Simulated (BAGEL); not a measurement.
# BF2H (ac1l3f57) at HF/STO-3G (density fitting with qzvpp-jkfit)

What is the vertical ionisation energy of BF2H (ac1l3f57) at HF/STO-3G (density fitting with qzvpp-jkfit)? 

Program for the calculation: BAGEL 1.2.2.

### Step 1. The system as given

The species is BF2H (4 atoms), typed as a singlet with charge 0. As SMILES, `FBF`. Geometry: relaxed at PBE0-D4/def2-TZVP.

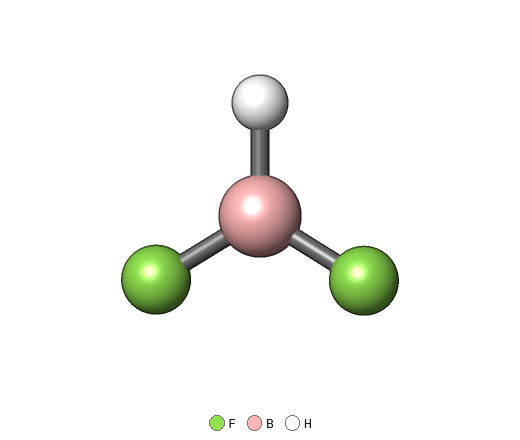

Viewed from a chosen angle; fluorine green, boron pink, hydrogen white.

### Step 2. The energy at HF/STO-3G (density fitting with qzvpp-jkfit)

Contents of input.json:

```json
{ "bagel" : [

{
  "title" : "molecule",
  "basis" : "sto-3g",
  "df_basis" : "qzvpp-jkfit",
  "angstrom" : true,
  "geometry" : [
    { "atom" : "F", "xyz" : [       1.154300,       0.456900,      -0.361900 ] },
    { "atom" : "B", "xyz" : [      -0.001900,      -0.031000,       0.025200 ] },
    { "atom" : "F", "xyz" : [      -1.095400,       0.528700,      -0.438900 ] },
    { "atom" : "H", "xyz" : [      -0.057000,      -0.954600,       0.775600 ] }
  ]
},

{ "title" : "hf" },

{ "title" : "print", "file" : "orbitals.molden", "orbitals" : true }

]}
```

Started as:

```
$ BAGEL_NUM_THREADS=1 BAGEL input.json > input.out
```

Output:

```text
* using 1 threads per process

  ===============================================================
  ===============================================================

  *** Geometry ***

  { "atom" : "F", "xyz" : [      2.181311,      0.863416,     -0.683892 ] },
  { "atom" : "B", "xyz" : [     -0.003590,     -0.058582,      0.047621 ] },
  { "atom" : "F", "xyz" : [     -2.070006,      0.999098,     -0.829401 ] },
  { "atom" : "H", "xyz" : [     -0.107714,     -1.803933,      1.465672 ] },

  Number of auxiliary basis functions:      247

  Since a DF basis is specified, we compute 2- and 3-index integrals:
    o Being stored without compression. Storage requirement is 0.001 GB

  Number of basis functions:       16
  Number of electrons      :       24

    * METHOD: MOLECULE                             0.03

  *** RHF ***

  === Nuclear Repulsion ===
    61.8885547595

      * DIIS with orbital gradients will be used.

  === RHF iteration (sto-3g) ===
      0       -221.05411735          0.03227948           0.00
      1       -221.13096421          0.00730224           0.00
      2       -221.13466487          0.00124972           0.00
      3       -221.13486004          0.00011222           0.00
      4       -221.13486197          0.00002725           0.00
      5       -221.13486208          0.00000616           0.00
      6       -221.13486209          0.00000069           0.00
      7       -221.13486209          0.00000011           0.00
      8       -221.13486209          0.00000001           0.00
      9       -221.13486209          0.00000000           0.00
    * SCF iteration converged.

    * Permanent dipole moment:
           (    0.006356,     0.103413,    -0.084045) a.u.

    * METHOD: HF                                   0.04

    * METHOD: PRINT                                0.00

  ===============================================================
```

Wall time 0.38 s (1 thread of Intel Xeon 6975P-C (Granite Rapids), shared host); peak memory 0.078 GiB.

### Step 3. The doublet cation at the same level

Contents of input.json:

```json
{ "bagel": [

{
  "title": "molecule",
  "basis": "sto-3g",
  "df_basis": "qzvpp-jkfit",
  "angstrom": true,
  "geometry": [
    { "atom": "F", "xyz": [    1.154300,    0.456900,   -0.361900 ] },
    { "atom": "B", "xyz": [   -0.001900,   -0.031000,    0.025200 ] },
    { "atom": "F", "xyz": [   -1.095400,    0.528700,   -0.438900 ] },
    { "atom": "H", "xyz": [   -0.057000,   -0.954600,    0.775600 ] }
  ]
},
{
  "title": "uhf",
  "charge": 1,
  "nopen": 1
},
{
  "title": "print",
  "file": "orbitals.molden",
  "orbitals": true
}

]}
```

Started as:

```
$ BAGEL_NUM_THREADS=1 BAGEL input.json > input.out
```

Output:

```text
* using 1 threads per process

  ===============================================================
  ===============================================================

  *** Geometry ***

  { "atom" : "F", "xyz" : [      2.181311,      0.863416,     -0.683892 ] },
  { "atom" : "B", "xyz" : [     -0.003590,     -0.058582,      0.047621 ] },
  { "atom" : "F", "xyz" : [     -2.070006,      0.999098,     -0.829401 ] },
  { "atom" : "H", "xyz" : [     -0.107714,     -1.803933,      1.465672 ] },

  Number of auxiliary basis functions:      247

  Since a DF basis is specified, we compute 2- and 3-index integrals:
    o Being stored without compression. Storage requirement is 0.001 GB

  Number of basis functions:       16
  Number of electrons      :       24

    * METHOD: MOLECULE                             0.04

  *** Open-shell HF ***

  === Nuclear Repulsion ===
    61.8885547595

      * DIIS with orbital gradients will be used.

  === UHF iteration (sto-3g) ===
      0       -220.62774919          0.06550555           0.00
      1       -220.71411202          0.02605489           0.00
      2       -220.72500634          0.00803413           0.00
      3       -220.72693303          0.00275516           0.00
      4       -220.72782058          0.00162628           0.00
      5       -220.72816377          0.00032444           0.00
      6       -220.72819668          0.00015511           0.00
      7       -220.72820167          0.00005082           0.00
      8       -220.72820221          0.00003673           0.00
      9       -220.72820248          0.00003714           0.00
     10       -220.72820236          0.00003315           0.00
     11       -220.72820215          0.00001570           0.00
     12       -220.72820215          0.00001151           0.00
     13       -220.72820214          0.00000146           0.00
     14       -220.72820214          0.00000060           0.00
     15       -220.72820214          0.00000038           0.00
     16       -220.72820214          0.00000024           0.00
     17       -220.72820214          0.00000013           0.00
     18       -220.72820214          0.00000005           0.00
     19       -220.72820214          0.00000003           0.00
     20       -220.72820214          0.00000003           0.00
     21       -220.72820214          0.00000001           0.00
     22       -220.72820214          0.00000001           0.00
    * SCF iteration converged.

    * S^2 (UHF) is 0.7876

    * Permanent dipole moment:
           (    0.041852,     0.694083,    -0.563959) a.u.

    * METHOD: UHF                                  0.07

    * METHOD: PRINT                                0.00

  ===============================================================
```

Run time: 0.46 s. Hardware: 1 thread of Intel Xeon 6975P-C (Granite Rapids), shared host; peak memory 0.078 GiB.

### Step 4. What came out

Level: HF/STO-3G (density fitting with qzvpp-jkfit).

| quantity | value |
| --- | --- |
| singlet BF2H: total energy | -221.13486 Eh |
| singlet BF2H: dipole moment | 0.34 D |
| singlet BF2H: HOMO energy | -11.58 eV |
| singlet BF2H: LUMO energy | 8.42 eV |
| singlet BF2H: HOMO–LUMO gap | 20.00 eV |
| doublet cation: total energy | -220.72820 Eh |
| doublet cation: ⟨S²⟩ | 0.788 |
| vertical ionisation energy (to the doublet cation) | 11.066 eV |

In words: The vertical ionisation energy comes to 11.07 eV (255 kcal/mol). The negative HOMO energy of the first species, 11.58 eV, lies 0.52 eV above that difference.
